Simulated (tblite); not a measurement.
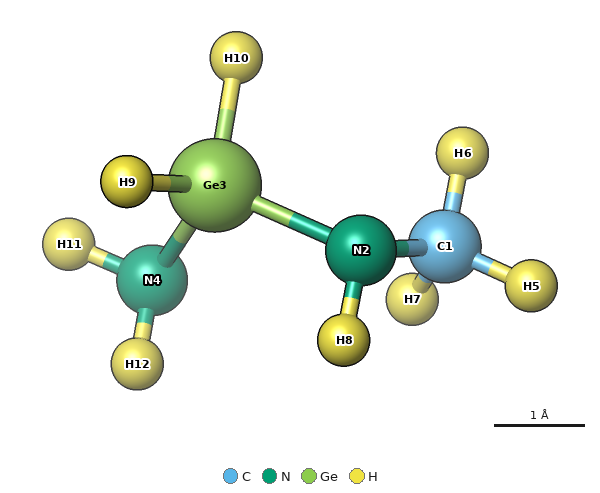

**Figure 1.** The starting structure (ball-and-stick view, seen at a tilt; atoms are numbered from 1 in the order of the input). Sticks mark near contacts. Bond lengths as drawn: C–H 1.11 to 1.12 Å, C–N 1.44 Å, Ge–H 1.55 Å, Ge–N 1.87 to 1.88 Å and H–N 1.04 to 1.05 Å.

## Geometry relaxation, with input and output: CH$_{8}$GeN$_{2}$ (part 1 of 4)

- system: CH$_{8}$GeN$_{2}$, SMILES C[NH][GeH2][NH2]
- method: GFN2-xTB geometry optimisation, gas phase (tblite 0.8.0)

It belongs to a series of runs on one base structure; here: H on Ge replaced by NHCH3.

Input:
```
{"job": {"kind": "relax", "xc": "GFN2-xTB", "basis": "xTB"}, "charge": 0, "multiplicity": 1}
C     -1.658700     0.015000    -0.500500
N     -0.968500    -0.321400     0.722000
Ge     0.839100    -0.681800     0.332800
N      1.639700     0.872800    -0.340500
H     -2.731700     0.233800    -0.258200
H     -1.643800    -0.837000    -1.212300
H     -1.218900     0.921600    -0.978500
H     -0.969400     0.520200     1.356700
H      1.569300    -1.133700     1.618300
H      0.910700    -1.805200    -0.728100
H      2.648300     0.637800    -0.467000
H      1.585100     1.577100     0.429300
```

The first line tells a small driver script what to run in tblite; the rest is the geometry in Å.

Run on 1 CPU thread, shared host.

Command:
```bash
OMP_NUM_THREADS=1 python <driver script> task.json out
```

Output:
```
step      E/eV     max force
  0    -380.07191    1.451
  1    -380.17955    0.742
  2    -380.22675    0.723
  3    -380.26613    0.414
  4    -380.28176    0.357
  5    -380.29150    0.329
  6    -380.30730    0.445
  7    -380.32277    0.438
  8    -380.33586    0.314
  9    -380.34356    0.223
 10    -380.34735    0.186
 11    -380.35014    0.163
 12    -380.35312    0.152
 13    -380.35570    0.138
 14    -380.35778    0.135
 15    -380.35945    0.111
 16    -380.36112    0.137
 17    -380.36299    0.146
 18    -380.36470    0.095
 19    -380.36588    0.086
 20    -380.36675    0.083
 21    -380.36783    0.126
 22    -380.36945    0.163
 23    -380.37136    0.173
 24    -380.37304    0.128
 25    -380.37439    0.109
 26    -380.37566    0.113
 27    -380.37704    0.123
 28    -380.37832    0.104
 29    -380.37920    0.067
 30    -380.37988    0.074
 31    -380.38078    0.107
 32    -380.38199    0.121
 33    -380.38313    0.103
 34    -380.38387    0.071
 35    -380.38440    0.063
 36    -380.38497    0.085
 37    -380.38564    0.087
 38    -380.38626    0.083
 39    -380.38674    0.086
 40    -380.38719    0.081
 41    -380.38778    0.081
 42    -380.38839    0.064
 43    -380.38877    0.058
 44    -380.38906    0.058
 45    -380.38948    0.074
 46    -380.39027    0.130
 47    -380.39156    0.177
 48    -380.39296    0.162
 49    -380.39387    0.087
 50    -380.39438    0.077
 51    -380.39485    0.057
 52    -380.39549    0.048
 53    -380.39641    0.080
 54    -380.39720    0.084
 55    -380.39752    0.050
 56    -380.39776    0.045
 57    -380.39806    0.046
 58    -380.39841    0.074
 59    -380.39871    0.059
 60    -380.39885    0.024
 61    -380.39892    0.018
 62    -380.39896    0.018
 63    -380.39903    0.027
 64    -380.39909    0.020
 65    -380.39912    0.012
 66    -380.39914    0.013
 67    -380.39916    0.013
 68    -380.39920    0.020
 69    -380.39925    0.024
 70    -380.39930    0.019
 71    -380.39932    0.010
```

Trajectory as extended XYZ (Å, eV, eV/Å), 66 of the 72 frames kept, from step=0 to step=71:
```
12
Properties=species:S:1:pos:R:3:forces:R:3 step=0 energy=-380.07191
C    -1.6587    0.0150   -0.5005   -1.0350   0.6180  -0.4030
N    -0.9685   -0.3214    0.7220    1.1330   0.6330   0.6480
Ge    0.8391   -0.6818    0.3328   -0.1110  -0.3650   0.1240
N     1.6397    0.8728   -0.3405    0.7580  -0.2270   0.9070
H    -2.7317    0.2338   -0.2582    0.7180  -0.1410  -0.2530
H    -1.6438   -0.8370   -1.2123    0.1470   0.5220   0.4750
H    -1.2189    0.9216   -0.9785   -0.3730  -0.5380  -0.0570
H    -0.9694    0.5202    1.3567   -0.2160  -1.0570  -0.6950
H     1.5693   -1.1337    1.6183   -0.2620   0.0310  -0.2350
H     0.9107   -1.8052   -0.7281   -0.0240   0.4760   0.3620
H     2.6483    0.6378   -0.4670   -0.9670   0.5540   0.0330
H     1.5851    1.5771    0.4293    0.2330  -0.5070  -0.9070
12
Properties=species:S:1:pos:R:3:forces:R:3 step=1 energy=-380.17955
C    -1.6735    0.0238   -0.5062   -0.0540   0.1680   0.1470
N    -0.9523   -0.3124    0.7313    0.5980   0.0600  -0.4350
Ge    0.8376   -0.6870    0.3346   -0.0110  -0.1580   0.1290
N     1.6505    0.8696   -0.3276   -0.0520  -0.5520   0.4670
H    -2.7215    0.2318   -0.2618    0.1470  -0.0170  -0.0790
H    -1.6417   -0.8295   -1.2055    0.0940   0.3860   0.3530
H    -1.2242    0.9139   -0.9793   -0.3090  -0.2850  -0.1470
H    -0.9724    0.5051    1.3468   -0.1700  -0.3110  -0.1080
H     1.5656   -1.1333    1.6149   -0.2450  -0.0070  -0.1800
H     0.9103   -1.7984   -0.7230   -0.0370   0.4030   0.2940
H     2.6345    0.6458   -0.4665   -0.1620   0.3640  -0.0580
H     1.5884    1.5698    0.4163    0.2000  -0.0520  -0.3840
12
Properties=species:S:1:pos:R:3:forces:R:3 step=2 energy=-380.22675
C    -1.6785    0.0296   -0.5047    0.3350  -0.0700   0.2380
N    -0.9357   -0.3088    0.7247    0.2670  -0.0950  -0.5940
Ge    0.8369   -0.6916    0.3377    0.0870  -0.0550   0.1300
N     1.6523    0.8573   -0.3145   -0.3360  -0.6160   0.1730
H    -2.7157    0.2309   -0.2644   -0.1750   0.0480   0.0730
H    -1.6392   -0.8196   -1.1964    0.0590   0.1850   0.1810
H    -1.2320    0.9060   -0.9826   -0.2040  -0.0120  -0.2320
H    -0.9768    0.4947    1.3419   -0.1220  -0.0640   0.1300
H     1.5595   -1.1333    1.6103   -0.2210  -0.0500  -0.0890
H     0.9095   -1.7883   -0.7155   -0.0360   0.2990   0.1970
H     2.6276    0.6554   -0.4676    0.2310   0.2170  -0.1400
H     1.5934    1.5669    0.4050    0.1150   0.2130  -0.0670
12
Properties=species:S:1:pos:R:3:forces:R:3 step=3 energy=-380.26613
C    -1.6776    0.0338   -0.4998    0.3450  -0.1200   0.1940
N    -0.9148   -0.3062    0.7093   -0.0530  -0.0440  -0.3510
Ge    0.8383   -0.6972    0.3433    0.1570  -0.0080   0.1380
N     1.6483    0.8341   -0.2989   -0.1660  -0.3330   0.0290
H    -2.7138    0.2310   -0.2650   -0.2480   0.0540   0.1900
H    -1.6357   -0.8072   -1.1848    0.0300  -0.1080  -0.0630
H    -1.2431    0.8989   -0.9905   -0.0850   0.2500  -0.2910
H    -0.9832    0.4825    1.3394   -0.0560  -0.0350   0.2200
H     1.5495   -1.1344    1.6045   -0.1670  -0.1160   0.0730
H     0.9080   -1.7730   -0.7049   -0.0230   0.1320   0.0440
H     2.6252    0.6686   -0.4716    0.2730   0.0940  -0.1990
H     1.6001    1.5683    0.3930   -0.0070   0.2330   0.0160
12
Properties=species:S:1:pos:R:3:forces:R:3 step=4 energy=-380.28176
C    -1.6733    0.0350   -0.4950    0.1090  -0.0090  -0.0320
N    -0.9046   -0.3044    0.6980   -0.1100   0.0130  -0.0410
Ge    0.8416   -0.7005    0.3485    0.1170  -0.0040   0.1280
N     1.6458    0.8181   -0.2896    0.1060  -0.0180   0.0140
H    -2.7157    0.2317   -0.2623   -0.0890   0.0150   0.1970
H    -1.6333   -0.8031   -1.1802    0.0150  -0.1870  -0.1280
H    -1.2502    0.8996   -0.9995   -0.0710   0.2540  -0.2410
H    -0.9874    0.4742    1.3408   -0.0210  -0.0850   0.2030
H     1.5415   -1.1371    1.6031   -0.1170  -0.1620   0.1940
H     0.9069   -1.7632   -0.6989   -0.0090   0.0270  -0.0470
H     2.6267    0.6772   -0.4769    0.1390   0.0410  -0.1980
H     1.6032    1.5719    0.3859   -0.0690   0.1160  -0.0490
12
Properties=species:S:1:pos:R:3:forces:R:3 step=5 energy=-380.29150
C    -1.6700    0.0359   -0.4936   -0.0790   0.0710  -0.2010
N    -0.9008   -0.3030    0.6919   -0.0660   0.0430   0.1220
Ge    0.8451   -0.7025    0.3536    0.0540   0.0070   0.0930
N     1.6472    0.8099   -0.2841    0.2330   0.1330   0.0080
H    -2.7176    0.2322   -0.2575    0.0700  -0.0210   0.1570
H    -1.6317   -0.8040   -1.1799    0.0040  -0.1360  -0.0960
H    -1.2554    0.9041   -1.0083   -0.0920   0.1600  -0.1570
H    -0.9900    0.4680    1.3450   -0.0120  -0.1210   0.1610
H     1.5353   -1.1415    1.6059   -0.0860  -0.1830   0.2590
H     0.9062   -1.7576   -0.6966    0.0030  -0.0170  -0.0790
H     2.6294    0.6826   -0.4832    0.0530   0.0210  -0.1770
H     1.6036    1.5753    0.3808   -0.0820   0.0430  -0.0890
12
Properties=species:S:1:pos:R:3:forces:R:3 step=7 energy=-380.32277
C    -1.6646    0.0435   -0.5031   -0.3090   0.1390  -0.2510
N    -0.8917   -0.2963    0.6772    0.0650   0.1310   0.2020
Ge    0.8590   -0.7070    0.3749   -0.0850   0.0720  -0.0480
N     1.6656    0.7917   -0.2672    0.3170   0.3010  -0.0280
H    -2.7169    0.2317   -0.2327    0.3450  -0.0880  -0.0530
H    -1.6269   -0.8125   -1.1831   -0.0410   0.1370   0.0420
H    -1.2799    0.9258   -1.0453   -0.1260  -0.1860   0.1250
H    -0.9997    0.4404    1.3698   -0.0340  -0.1590  -0.0110
H     1.5090   -1.1690    1.6343   -0.0460  -0.1790   0.2960
H     0.9044   -1.7404   -0.6943    0.0410  -0.0730  -0.0770
H     2.6431    0.7012   -0.5155   -0.1030  -0.0070  -0.0580
H     1.6001    1.5902    0.3589   -0.0240  -0.0870  -0.1400
12
Properties=species:S:1:pos:R:3:forces:R:3 step=8 energy=-380.33586
C    -1.6658    0.0488   -0.5114   -0.1780   0.0620  -0.0610
N    -0.8875   -0.2909    0.6718    0.0890   0.1180   0.0690
Ge    0.8645   -0.7070    0.3845   -0.0590   0.0920  -0.0730
N     1.6797    0.7883   -0.2608    0.1710   0.1890  -0.0500
H    -2.7108    0.2300   -0.2210    0.2460  -0.0740  -0.1160
H    -1.6256   -0.8144   -1.1845   -0.0610   0.2030   0.0570
H    -1.2946    0.9335   -1.0613   -0.0940  -0.2360   0.1840
H    -1.0053    0.4247    1.3832   -0.0630  -0.1080  -0.0530
H     1.4947   -1.1870    1.6554   -0.0750  -0.1270   0.1950
H     0.9044   -1.7337   -0.6950    0.0550  -0.0620  -0.0380
H     2.6499    0.7098   -0.5332   -0.0600  -0.0070  -0.0120
H     1.5977    1.5971    0.3464    0.0280  -0.0490  -0.1010
12
Properties=species:S:1:pos:R:3:forces:R:3 step=9 energy=-380.34356
C    -1.6681    0.0525   -0.5161    0.0050  -0.0280   0.0940
N    -0.8831   -0.2858    0.6679    0.0780   0.0650  -0.0430
Ge    0.8675   -0.7053    0.3894    0.0050   0.0780  -0.0560
N     1.6902    0.7879   -0.2576    0.0250   0.0570  -0.0680
H    -2.7039    0.2278   -0.2156    0.0450  -0.0410  -0.0960
H    -1.6259   -0.8117   -1.1843   -0.0650   0.1590   0.0160
H    -1.3055    0.9345   -1.0685   -0.0380  -0.1550   0.1560
H    -1.0102    0.4131    1.3910   -0.0830  -0.0360  -0.0330
H     1.4838   -1.2003    1.6714   -0.1090  -0.0700   0.0850
H     0.9054   -1.7301   -0.6957    0.0600  -0.0430  -0.0060
H     2.6540    0.7154   -0.5448    0.0210  -0.0070  -0.0020
H     1.5970    1.6014    0.3370    0.0570   0.0240  -0.0460
12
Properties=species:S:1:pos:R:3:forces:R:3 step=10 energy=-380.34735
C    -1.6690    0.0539   -0.5166    0.0880  -0.0700   0.1480
N    -0.8787   -0.2818    0.6647    0.0570   0.0160  -0.0650
Ge    0.8694   -0.7033    0.3912    0.0550   0.0440  -0.0290
N     1.6960    0.7880   -0.2567   -0.0400  -0.0040  -0.0760
H    -2.6998    0.2259   -0.2145   -0.0980  -0.0190  -0.0480
H    -1.6272   -0.8073   -1.1838   -0.0560   0.0700  -0.0350
H    -1.3120    0.9323   -1.0697    0.0150  -0.0400   0.1020
H    -1.0146    0.4061    1.3944   -0.0850   0.0080  -0.0010
H     1.4757   -1.2086    1.6810   -0.1290  -0.0300   0.0120
H     0.9070   -1.7286   -0.6959    0.0610  -0.0280   0.0120
H     2.6565    0.7186   -0.5510    0.0670  -0.0100  -0.0030
H     1.5979    1.6041    0.3309    0.0640   0.0640  -0.0160
12
Properties=species:S:1:pos:R:3:forces:R:3 step=11 energy=-380.35014
C    -1.6687    0.0540   -0.5146    0.0780  -0.0690   0.1250
N    -0.8742   -0.2785    0.6619    0.0390  -0.0240  -0.0290
Ge    0.8717   -0.7012    0.3919    0.0810   0.0080  -0.0070
N     1.7000    0.7884   -0.2573   -0.0510  -0.0180  -0.0730
H    -2.6984    0.2241   -0.2147   -0.1560  -0.0110  -0.0030
H    -1.6291   -0.8028   -1.1840   -0.0390  -0.0100  -0.0660
H    -1.3164    0.9298   -1.0685    0.0530   0.0530   0.0570
H    -1.0193    0.4009    1.3966   -0.0740   0.0240   0.0180
H     1.4674   -1.2150    1.6881   -0.1350   0.0020  -0.0380
H     0.9094   -1.7281   -0.6958    0.0610  -0.0120   0.0260
H     2.6591    0.7207   -0.5554    0.0770  -0.0130  -0.0020
H     1.5998    1.6070    0.3258    0.0660   0.0700  -0.0090
12
Properties=species:S:1:pos:R:3:forces:R:3 step=12 energy=-380.35312
C    -1.6679    0.0529   -0.5107    0.0120  -0.0360   0.0380
N    -0.8686   -0.2754    0.6596    0.0120  -0.0580   0.0300
Ge    0.8755   -0.6987    0.3921    0.0780  -0.0230   0.0110
N     1.7037    0.7896   -0.2598   -0.0280  -0.0120  -0.0570
H    -2.6994    0.2218   -0.2153   -0.1460  -0.0130   0.0400
H    -1.6321   -0.7982   -1.1857   -0.0120  -0.0710  -0.0700
H    -1.3197    0.9279   -1.0653    0.0700   0.1170   0.0280
H    -1.0258    0.3960    1.3988   -0.0470   0.0200   0.0270
H     1.4562   -1.2216    1.6948   -0.1260   0.0320  -0.0730
H     0.9133   -1.7282   -0.6953    0.0600   0.0080   0.0400
H     2.6628    0.7223   -0.5596    0.0610  -0.0130   0.0050
H     1.6032    1.6110    0.3203    0.0660   0.0500  -0.0190
12
Properties=species:S:1:pos:R:3:forces:R:3 step=13 energy=-380.35570
C    -1.6676    0.0513   -0.5067   -0.0570   0.0080  -0.0550
N    -0.8639   -0.2739    0.6591   -0.0270  -0.0750   0.0600
Ge    0.8799   -0.6966    0.3919    0.0390  -0.0280   0.0140
N     1.7066    0.7917   -0.2639    0.0100   0.0000  -0.0320
H    -2.7027    0.2193   -0.2157   -0.0750  -0.0220   0.0620
H    -1.6352   -0.7952   -1.1886    0.0130  -0.0820  -0.0390
H    -1.3206    0.9277   -1.0605    0.0570   0.1210   0.0250
H    -1.0321    0.3926    1.4007   -0.0120  -0.0010   0.0210
H     1.4443   -1.2263    1.6991   -0.1010   0.0490  -0.0800
H     0.9182   -1.7290   -0.6944    0.0580   0.0240   0.0490
H     2.6669    0.7228   -0.5625    0.0290  -0.0100   0.0120
H     1.6075    1.6150    0.3155    0.0650   0.0160  -0.0380
12
Properties=species:S:1:pos:R:3:forces:R:3 step=14 energy=-380.35778
C    -1.6684    0.0498   -0.5044   -0.0830   0.0380  -0.0990
N    -0.8614   -0.2743    0.6600   -0.0690  -0.0690   0.0440
Ge    0.8839   -0.6951    0.3914   -0.0220  -0.0040   0.0030
N     1.7087    0.7939   -0.2684    0.0420   0.0040  -0.0050
H    -2.7068    0.2168   -0.2153    0.0090  -0.0300   0.0620
H    -1.6377   -0.7943   -1.1917    0.0300  -0.0510   0.0030
H    -1.3196    0.9295   -1.0552    0.0220   0.0800   0.0370
H    -1.0371    0.3906    1.4022    0.0200  -0.0300   0.0050
H     1.4335   -1.2287    1.7006   -0.0650   0.0520  -0.0590
H     0.9234   -1.7296   -0.6929    0.0560   0.0320   0.0470
H     2.6706    0.7225   -0.5640    0.0020  -0.0090   0.0160
H     1.6123    1.6183    0.3115    0.0600  -0.0130  -0.0530
12
Properties=species:S:1:pos:R:3:forces:R:3 step=15 energy=-380.35945
C    -1.6701    0.0492   -0.5041   -0.0640   0.0430  -0.0800
N    -0.8612   -0.2762    0.6612   -0.0940  -0.0510   0.0010
Ge    0.8864   -0.6939    0.3910   -0.0800   0.0330  -0.0130
N     1.7107    0.7956   -0.2721    0.0520  -0.0020   0.0150
H    -2.7101    0.2144   -0.2138    0.0640  -0.0310   0.0440
H    -1.6389   -0.7947   -1.1940    0.0350  -0.0040   0.0340
H    -1.3183    0.9326   -1.0503   -0.0170   0.0280   0.0460
H    -1.0405    0.3889    1.4036    0.0390  -0.0540  -0.0160
H     1.4240   -1.2293    1.7005   -0.0310   0.0470  -0.0240
H     0.9284   -1.7296   -0.6909    0.0520   0.0280   0.0360
H     2.6738    0.7218   -0.5646   -0.0070  -0.0130   0.0120
H     1.6171    1.6207    0.3078    0.0510  -0.0230  -0.0550
12
Properties=species:S:1:pos:R:3:forces:R:3 step=16 energy=-380.36112
C    -1.6724    0.0493   -0.5052   -0.0200   0.0280  -0.0250
N    -0.8629   -0.2791    0.6617   -0.0960  -0.0300  -0.0430
Ge    0.8874   -0.6921    0.3906   -0.1190   0.0640  -0.0250
N     1.7136    0.7966   -0.2753    0.0430  -0.0140   0.0270
H    -2.7124    0.2115   -0.2111    0.0810  -0.0240   0.0180
H    -1.6394   -0.7953   -1.1958    0.0330   0.0420   0.0450
H    -1.3177    0.9365   -1.0453   -0.0500  -0.0150   0.0460
H    -1.0431    0.3858    1.4049    0.0450  -0.0690  -0.0330
H     1.4139   -1.2292    1.7001    0.0000   0.0410   0.0130
H     0.9344   -1.7288   -0.6881    0.0470   0.0180   0.0170
H     2.6771    0.7212   -0.5655   -0.0010  -0.0250   0.0050
H     1.6228    1.6229    0.3029    0.0370  -0.0160  -0.0440
12
Properties=species:S:1:pos:R:3:forces:R:3 step=17 energy=-380.36299
C    -1.6753    0.0500   -0.5066    0.0280   0.0030   0.0410
N    -0.8662   -0.2829    0.6610   -0.0700  -0.0150  -0.0710
Ge    0.8865   -0.6888    0.3901   -0.1230   0.0740  -0.0270
N     1.7180    0.7967   -0.2779    0.0220  -0.0250   0.0310
H    -2.7136    0.2077   -0.2072    0.0560  -0.0100  -0.0090
H    -1.6392   -0.7951   -1.1969    0.0250   0.0760   0.0330
H    -1.3186    0.9412   -1.0393   -0.0750  -0.0390   0.0310
H    -1.0456    0.3802    1.4062    0.0380  -0.0680  -0.0360
H     1.4014   -1.2288    1.7004    0.0270   0.0410   0.0420
H     0.9422   -1.7270   -0.6844    0.0390   0.0040  -0.0080
H     2.6813    0.7204   -0.5671    0.0130  -0.0460  -0.0050
H     1.6302    1.6256    0.2958    0.0190   0.0040  -0.0220
12
Properties=species:S:1:pos:R:3:forces:R:3 step=19 energy=-380.36588
C    -1.6791    0.0515   -0.5067    0.0290  -0.0200   0.0660
N    -0.8728   -0.2897    0.6566    0.0140  -0.0190  -0.0240
Ge    0.8804   -0.6807    0.3889   -0.0070   0.0030   0.0010
N     1.7270    0.7952   -0.2801   -0.0060  -0.0130   0.0200
H    -2.7139    0.2010   -0.2011   -0.0450   0.0140  -0.0280
H    -1.6376   -0.7904   -1.1978    0.0090   0.0610  -0.0340
H    -1.3249    0.9475   -1.0290   -0.0690  -0.0030  -0.0150
H    -1.0489    0.3663    1.4071    0.0030  -0.0290   0.0050
H     1.3808   -1.2263    1.7036    0.0390   0.0610   0.0400
H     0.9574   -1.7231   -0.6786    0.0200  -0.0060  -0.0330
H     2.6892    0.7168   -0.5709    0.0190  -0.0830  -0.0100
H     1.6435    1.6311    0.2820   -0.0060   0.0340   0.0120
12
Properties=species:S:1:pos:R:3:forces:R:3 step=20 energy=-380.36675
C    -1.6797    0.0517   -0.5053   -0.0090  -0.0080   0.0240
N    -0.8743   -0.2919    0.6549    0.0340  -0.0210   0.0160
Ge    0.8780   -0.6782    0.3884    0.0540  -0.0350   0.0120
N     1.7295    0.7945   -0.2799   -0.0030  -0.0010   0.0140
H    -2.7145    0.1995   -0.2004   -0.0650   0.0110  -0.0210
H    -1.6369   -0.7873   -1.1986    0.0040   0.0340  -0.0550
H    -1.3285    0.9487   -1.0263   -0.0530   0.0230  -0.0220
H    -1.0495    0.3616    1.4071   -0.0080  -0.0140   0.0270
H     1.3766   -1.2238    1.7054    0.0340   0.0670   0.0260
H     0.9621   -1.7222   -0.6779    0.0130  -0.0010  -0.0290
H     2.6914    0.7136   -0.5719    0.0030  -0.0830  -0.0020
H     1.6471    1.6332    0.2785   -0.0030   0.0270   0.0100
12
Properties=species:S:1:pos:R:3:forces:R:3 step=21 energy=-380.36783
C    -1.6808    0.0516   -0.5031   -0.0560   0.0120  -0.0330
N    -0.8757   -0.2951    0.6534    0.0430  -0.0150   0.0490
Ge    0.8761   -0.6760    0.3879    0.1060  -0.0660   0.0190
N     1.7322    0.7940   -0.2795    0.0030   0.0110   0.0080
H    -2.7164    0.1979   -0.2002   -0.0660   0.0000  -0.0100
H    -1.6359   -0.7828   -1.2006   -0.0030   0.0050  -0.0670
H    -1.3337    0.9503   -1.0233   -0.0320   0.0460  -0.0180
H    -1.0501    0.3560    1.4074   -0.0160  -0.0050   0.0460
H     1.3729   -1.2191    1.7079    0.0300   0.0690   0.0130
H     0.9677   -1.7214   -0.6778    0.0070   0.0070  -0.0190
H     2.6939    0.7079   -0.5729   -0.0210  -0.0700   0.0110
H     1.6510    1.6359    0.2748    0.0060   0.0080   0.0000
```

The GFN2-xTB geometry optimisation behind this (12 atoms in its input) took 0.74 s (wall time) on one thread of Intel Xeon at 2.5 GHz, with a peak memory of 0.18 GiB. The machine was shared with other jobs, which can slow a run.
